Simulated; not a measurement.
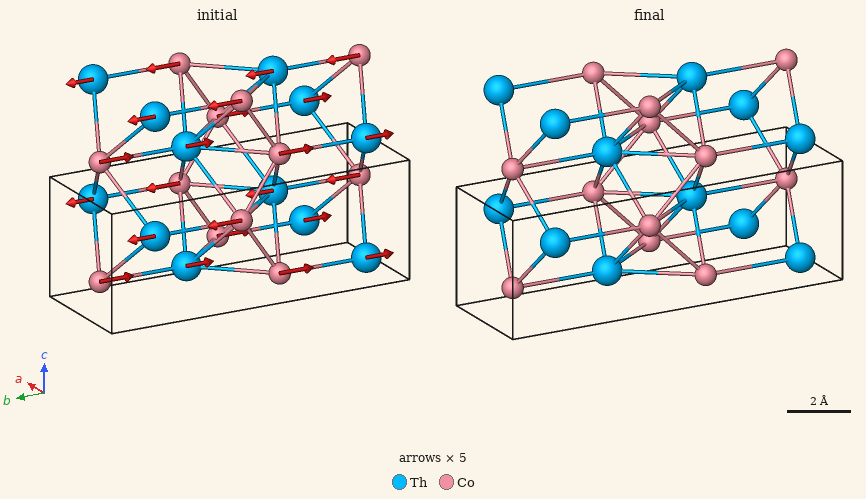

The structure of crystalline ThCo (built on the CrB type) (coarse preliminary run) before (left) and after (right) a relaxation, at one scale. The red arrows give the displacements (the part carried along by the change of the cell is left out), magnified 5 times.

Style: ball-and-stick. Shown: the conventional cell (2 times the calculation's cell), repeated 1 × 1 × 2 with one cell outlined, from a free direction. Lengths and directions refer to the drawn axes.

Level of theory: DFT PBEsol, scalar-relativistic, plane waves, PAW.

Input file:
```yaml
crystal:
  lattice:
    - [2.0627047042, -5.4507709428, 0.0]
    - [2.0627047042, 5.4507709428, 0.0]
    - [0.0, 0.0, 4.0650145893]
  atoms:
    - { symbol: Th, position: [0.85475, 0.14525, 0.25] }
    - { symbol: Th, position: [0.14525, 0.85475, 0.75] }
    - { symbol: Co, position: [0.564, 0.436, 0.25], spin: 0.06 }
    - { symbol: Co, position: [0.436, 0.564, 0.75], spin: 0.06 }
basis:
  ecutwfc: 420
  ecutrho_ratio: 4
kpoints:
  mp_grid: { grid: [6, 6, 6] }
hamiltonian:
  xc: pbesol
scf:
  occupations: { method: gaussian, width: 0.05 }
  lower_state_search: "off"
output:
  forces: true
  stress: true
  eigenvalues: true
  populations: true
magnetization:
  spin_polarized: true
relax:
  f_tol: 0.04
  max_steps: 40
  cell: { stress_tol: 0.4, fix: [volume] }
checkpoint:
  read: start.run
  write: ck
  compress: false
  write_wavefunctions: false
  write_every: 100000
```

Launched with:
```bash
dft run input.yaml --threads 4 --pin off --max-ram 4096MiB --backend cpu --events-out ev --progress --plain --runs-dir out
```

Question: Summarise the run.

Answer: The largest moves relative to the cell, 0.25 Å, are those of Co3 and Co4. Co3 goes along −b. Largest moves by element: Co 0.25 Å, Th 0.20 Å. The drawn cell changes at constant volume: a 4.125 → 3.751 Å (−9.1 %), b 10.902 → 12.072 Å (+10.7 %), c 4.065 → 4.038 Å (−0.7 %). Some distances before and after: Co3–Co4 2.465 → 2.877 Å, Th1–Co3 3.170 → 3.462 Å, Th1–Co4 3.028 → 2.805 Å, Th1–Co3 (another image) 3.075 → 3.185 Å. The space group stays Cmcm (No. 63). After 7 accepted moves (8 points after the start) the energy has fallen by 0.478 eV per cell of the calculation. The largest force component goes from 0.6 to 0.021 eV/Å. The pressure goes from −11.81 to −11.35 GPa. The SCF was repeated once at an unchanged geometry on a basis and grid sized afresh for the cell, which shifted the energy by 12.2 meV per cell of the calculation at most. The program noted that the starting moments weren't kept.

Timing: a run of the PBEsol fixed-volume relaxation behind this (4 atoms in its input) took 2.6 min on 4 threads (processor not recorded). The program was a development build.
